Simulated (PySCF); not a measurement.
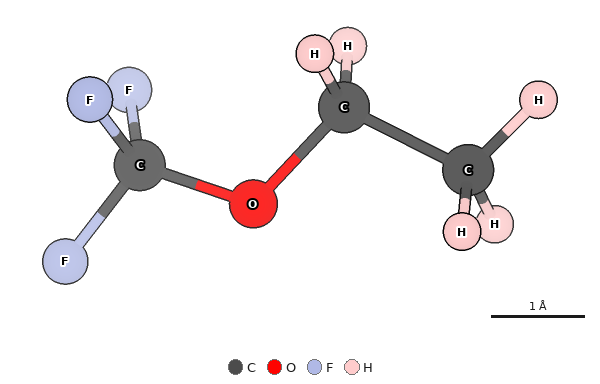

**Figure 1.** The structure as given in the input (ball-and-stick view, seen at a tilt). Bond lengths as drawn: C–C 1.52 Å, C–F 1.33 to 1.35 Å, C–H 1.09 to 1.10 Å and C–O 1.31 to 1.45 Å.

Run report: C$_{3}$H$_{5}$F$_{3}$O, NMR shielding calculation

C$_{3}$H$_{5}$F$_{3}$O, computed with GIAO B97-2/6-311G** NMR shielding, non-relativistic, IEF-PCM acetone (PySCF 2.14.0).

The geometry comes from this level: GFN2-xTB. It belongs to a series of runs on one base structure; here: solvent acetone; B97-2/6-311G**. Figures and captions count atoms from 1; the log counts them from 0 in places.

Log:
```
coarse grid: 10704 points
cycle   1  E = -491.8709290879  dE =  1.107e+00  |g| = 1.094e+00  |ddm| = 2.659e+00
cycle   2  E = -491.6889050637  dE =  1.820e-01  |g| = 1.577e+00  |ddm| = 1.226e+00
cycle   3  E = -492.0637121505  dE = -3.748e-01  |g| = 4.412e-02  |ddm| = 7.303e-01
cycle   4  E = -492.0639488878  dE = -2.367e-04  |g| = 2.735e-02  |ddm| = 4.175e-02
cycle   5  E = -492.0641055248  dE = -1.566e-04  |g| = 5.620e-03  |ddm| = 1.786e-02
cycle   6  E = -492.0641114145  dE = -5.890e-06  |g| = 1.506e-03  |ddm| = 3.451e-03
final grid: 106504 points
cycle   7  E = -492.0800965120  dE = -7.503e-05  |g| = 1.129e-02  |ddm| = 2.140e-02
cycle   8  E = -492.0800821231  dE =  1.439e-05  |g| = 1.479e-02  |ddm| = 1.081e-02
cycle   9  E = -492.0801119022  dE = -2.978e-05  |g| = 9.999e-04  |ddm| = 6.754e-03
cycle  10  E = -492.0801120559  dE = -1.537e-07  |g| = 3.937e-04  |ddm| = 7.420e-04
cycle  11  E = -492.0801120780  dE = -2.219e-08  |g| = 9.453e-05  |ddm| = 2.211e-04
cycle  12  E = -492.0801120796  dE = -1.564e-09  |g| = 8.761e-06  |ddm| = 5.697e-05
cycle  13  E = -492.0801120796  dE = -1.455e-11  |g| = 2.587e-06  |ddm| = 7.002e-06
```

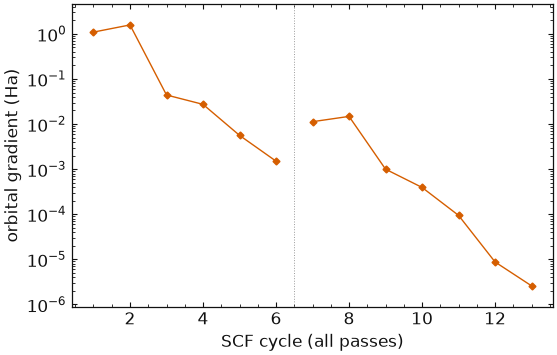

**Figure 2.** Convergence of the self-consistent field: orbital gradient against the SCF cycle. The dotted line marks the change from a coarse to the final integration grid. The first 6 cycles use a coarse grid, the final grid takes over at cycle 7, and the field converges after 13 cycles in all.

```
converged SCF energy = -492.0801120796

GIAO shielding tensors (ppm)
atom      isotropic    diamagn.    paramagn.     s11        s22        s33       span
  0 C      174.158     246.001     -71.843    159.889    172.960    189.625     29.736
  1 C      122.418     247.456    -125.038     88.653    105.935    172.666     84.014
  2 O      224.215     395.276    -171.061    185.197    194.810    292.639    107.442
  3 C       63.664     246.101    -182.437     53.263     57.206     80.522     27.259
  4 F      255.429     470.656    -215.227    163.273    233.023    369.990    206.717
  5 F      255.386     470.692    -215.306    163.240    233.036    369.883    206.643
  6 F      254.551     465.696    -211.145    182.694    219.913    361.047    178.353
  7 H       30.656      29.687       0.969     26.695     29.047     36.226      9.531
  8 H       30.815      28.846       1.969     26.874     27.948     37.624     10.750
  9 H       30.657      29.685       0.972     26.694     29.052     36.225      9.531
 10 H       27.739      31.336      -3.597     22.530     28.882     31.804      9.274
 11 H       27.739      31.339      -3.600     22.528     28.878     31.812      9.284
```

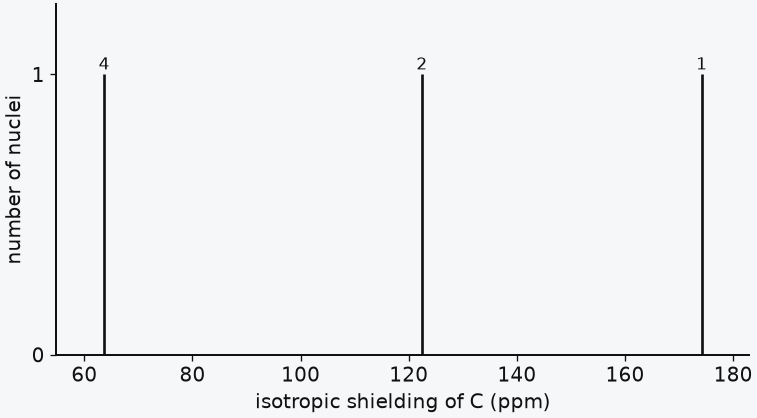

**Figure 3.** Isotropic shieldings of the carbon nuclei in this fixed geometry, labelled by atom number; shielding grows to the right, so chemical shift grows to the left. The least shielded is C4 (63.7 ppm), the most shielded C1 (174.2 ppm).

The run was set up as follows.

Input:
```
{"job": {"kind": "nmr", "xc": "B97-2", "basis": "6-311G**", "solvent": "acetone", "pop": false}, "charge": 0, "multiplicity": 1}
C      1.803929     0.060832    -0.185828
C      0.315912     0.059593    -0.474233
O     -0.373639    -0.087886     0.788341
C     -1.683767    -0.104983     0.718053
F     -2.219543     1.015932     0.190559
F     -2.179348    -1.107401    -0.037814
F     -2.201784    -0.244907     1.931199
H      2.091968    -0.870674     0.292134
H      2.351529     0.170462    -1.117138
H      2.054404     0.884283     0.476192
H      0.002171     1.000877    -0.938241
H      0.039366    -0.776813    -1.125123
```

The first line tells a small driver script what to run in PySCF; the rest is the geometry in Å.

Launched with:
```bash
OMP_NUM_THREADS=1 python <driver script> task.json out
```

Key numbers:

| quantity | value |
| --- | --- |
| outcome | converged |
| total energy | −492.080112 hartree |
| HOMO | −8.90 eV |
| LUMO | 1.89 eV |
| dipole moment | 3.39 D |
| isotropic shielding, C | 63.7 to 174.2 ppm |
| isotropic shielding, O | 224.2 ppm |
| isotropic shielding, F | 254.6 to 255.4 ppm |
| isotropic shielding, H | 27.7 to 30.8 ppm |
| hardware | 1 CPU thread, shared host |
| wall time | 14 s |
| peak memory | 0.8 GiB |

Remarks:

Settings noted for this run: solvent acetone; B97-2/6-311G**.

Hardware used: one thread of Intel Xeon Platinum 8488C. The machine was shared with other jobs.
